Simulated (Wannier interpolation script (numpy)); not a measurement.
# Spin Hall conductance of a buckled honeycomb sheet of As

Buckled honeycomb sheet of As, a = 3.607 Å in the plane, relaxed without spin–orbit coupling. Bands with spin–orbit coupling from PBE in the unnamed code were turned into Wannier functions on 5 × 5 × 1 k-points and interpolated to 170 × 170 × 1 for the sum, with Fermi occupations at 100 K. The spin points along the normal z, the current along x and the field along y; exchanging x and y turns the sign.

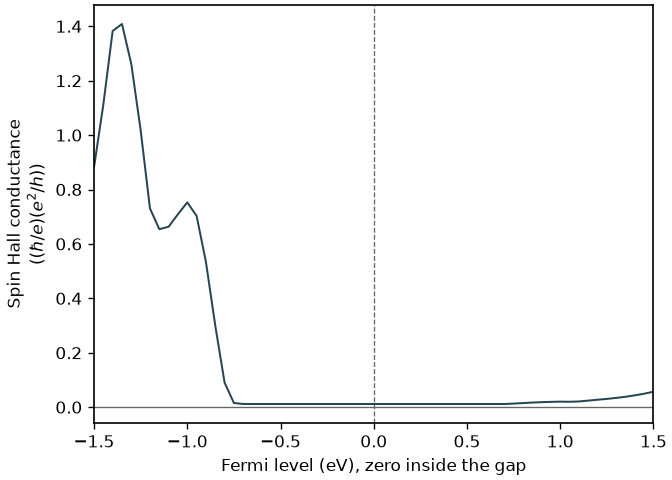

With the Fermi level in the gap the spin Hall conductance is practically zero. The Z₂ index of the filled bands is 0: the sheet is an ordinary insulator. The curve lies farthest from zero at −1.35 eV, with 1.41 (ħ/e)(e²/h). The horizontal axis shifts the Fermi level through fixed bands, a rough stand-in for doping or alloying. Only the intrinsic part is computed, which comes from the bands of the perfect crystal; scattering at impurities adds to it in experiment. Whether such a sheet can be made isn't tested here.

The run (Wannier interpolation script, sums over meshes up to 170×170×1, PBE, spin-orbit, As, 2 atoms, k-mesh 5×5×1, cutoff 420 eV) took 1.9 s on 4 threads of Arm Neoverse V2, shared host. The earlier runs whose files it reads are not counted.
